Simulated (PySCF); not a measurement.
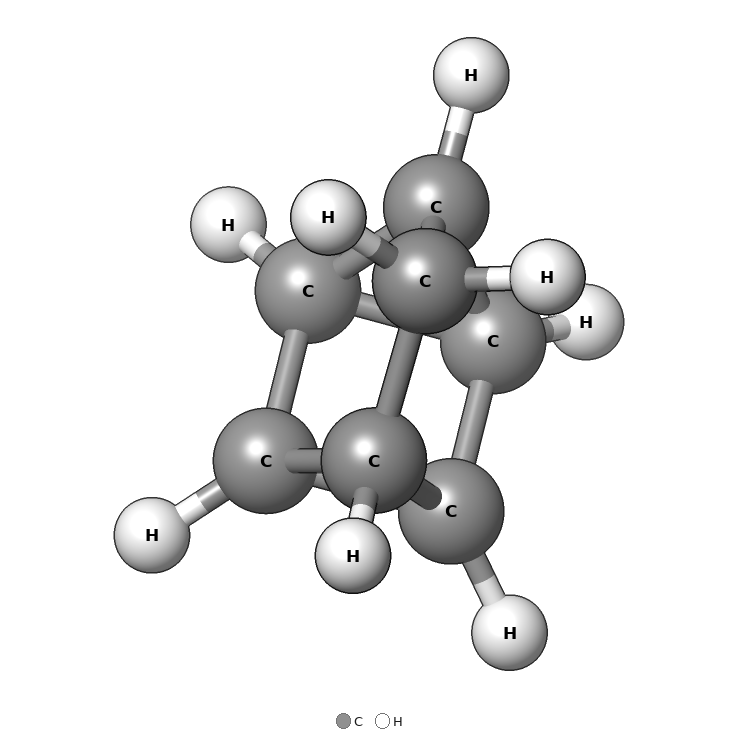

Every bond is drawn as one stick, whatever its order.

The computed structure is the end point of a GFN2-xTB optimisation. No frequency run is at hand to confirm it as a minimum.

What does the picture show?

It has 15 atoms: 7 carbon and 8 hydrogen (C₇H₈). As SMILES it reads `C1[C@H]2[C@@H]3[C@H]2[C@@H]2[C@H]1[C@H]32`. Independent rings (smallest set): 2 of 3 members, 1 of 4 members, 1 of 5 members. Coordination, clear cases only: 1 C tetrahedral.

More results for the same structure follow; atom numbers are the same in all pictures, views and colours differ.

Shape

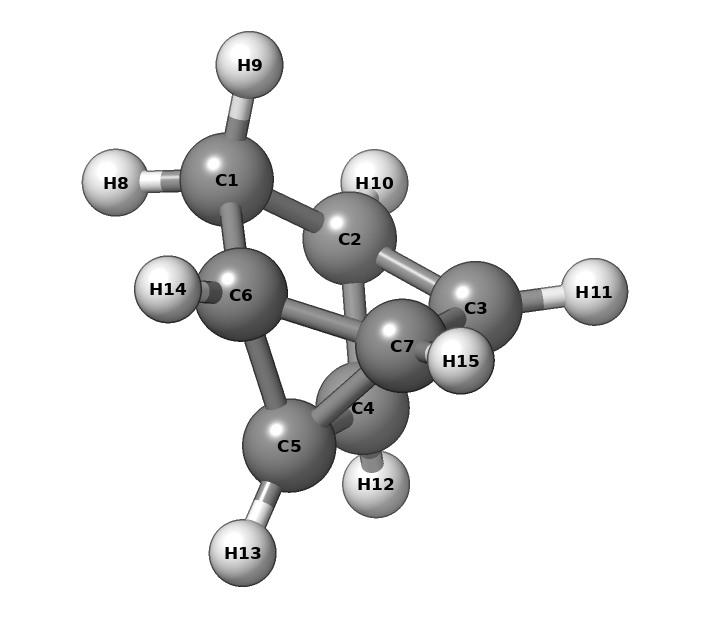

Numbered structure. No frequency run is at hand to confirm it as a minimum.

Estimate the angles C2–C1–C6, C2–C1–H8, C1–C2–C3, C1–C2–H10, C3–C2–C4, C3–C2–H10, C4–C3–C7, C2–C3–C4, C4–C3–H11, C2–C3–H11.

```tsv
angle	degrees
C2–C1–C6	98.4
C2–C1–H8	112.3
C1–C2–C3	110.8
C1–C2–H10	120.6
C3–C2–C4	59.9
C3–C2–H10	120.0
C4–C3–C7	90.0
C2–C3–C4	60.0
C4–C3–H11	130.6
C2–C3–H11	125.3
```

Electronic properties

No frequency run is at hand to confirm it as a minimum. Level of theory: PBE0/pcSseg-1, gas phase (PySCF 2.14.0).

What does the calculation give?

- dipole moment: 0.01 D
- HOMO energy (Kohn–Sham orbital): −6.44 eV
- LUMO energy (Kohn–Sham orbital): 1.64 eV
- HOMO–LUMO gap: 8.07 eV

Charges

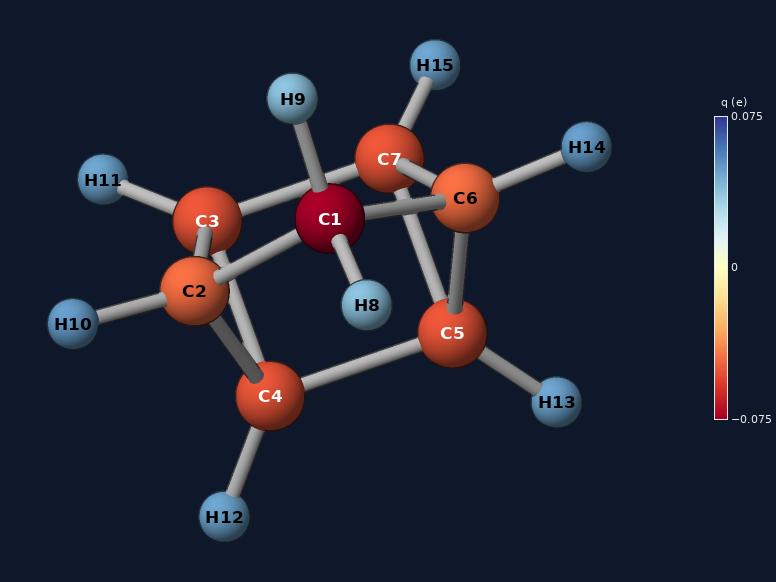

Atoms are coloured by their Hirshfeld charges. No frequency run is at hand to confirm it as a minimum. Properties computed with PBE0/pcSseg-1, gas phase (PySCF 2.14.0).

> Which atom carries the highest charge (most positive or least negative)?

H10, H11, H12, H13, H14, H15 (0.05 e).

> And the lowest?

C1 (−0.07 e).

List the Hirshfeld charges.

| atom | value (e) |
| --- | --- |
| C1 | −0.07 |
| C2 | −0.04 |
| C3 | −0.05 |
| C4 | −0.05 |
| C5 | −0.05 |
| C6 | −0.04 |
| C7 | −0.05 |
| H8 | 0.04 |
| H9 | 0.04 |
| H10 | 0.05 |
| H11 | 0.05 |
| H12 | 0.05 |
| H13 | 0.05 |
| H14 | 0.05 |
| H15 | 0.05 |

NMR shielding

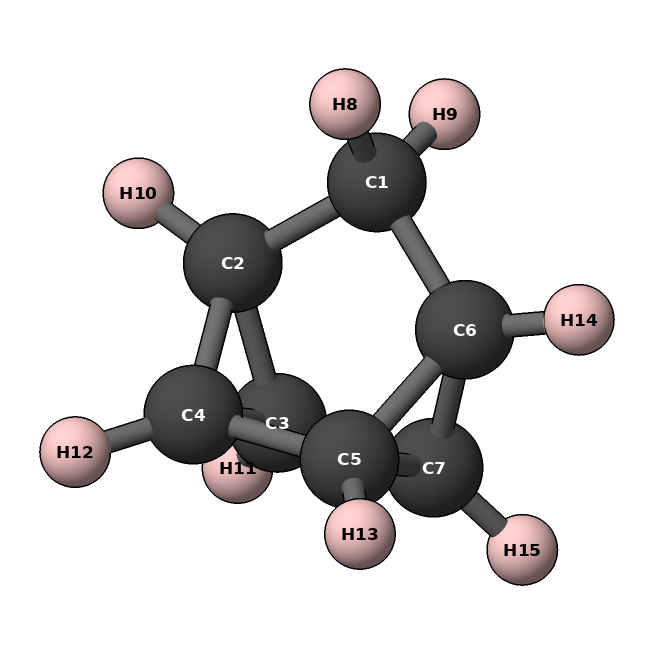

No frequency run is at hand to confirm it as a minimum. Properties computed with GIAO PBE0/pcSseg-1 NMR shielding, non-relativistic, gas phase (PySCF 2.14.0). Principal shieldings σ11 ≤ σ22 ≤ σ33, span Ω = σ33 − σ11, skew κ = 3(σiso − σ22)/Ω.

Give the shielding tensors of the C atoms.

```csv
atom,σ11,σ22,σ33,σiso,Ω,κ
C1,127.3,162.2,163.3,150.9,36.0,−0.94
"C2, C6",131.1,140.6,211.1,160.9,80.0,0.76
"C3, C4, C5…",135.0,161.3,214.6,170.3,79.6,0.34
```

Shieldings and span in ppm.

Cost: the PBE0/pcSseg-1 NMR shielding run behind this (15 atoms in its input) needed 16 s of wall time on one thread (processor not recorded).
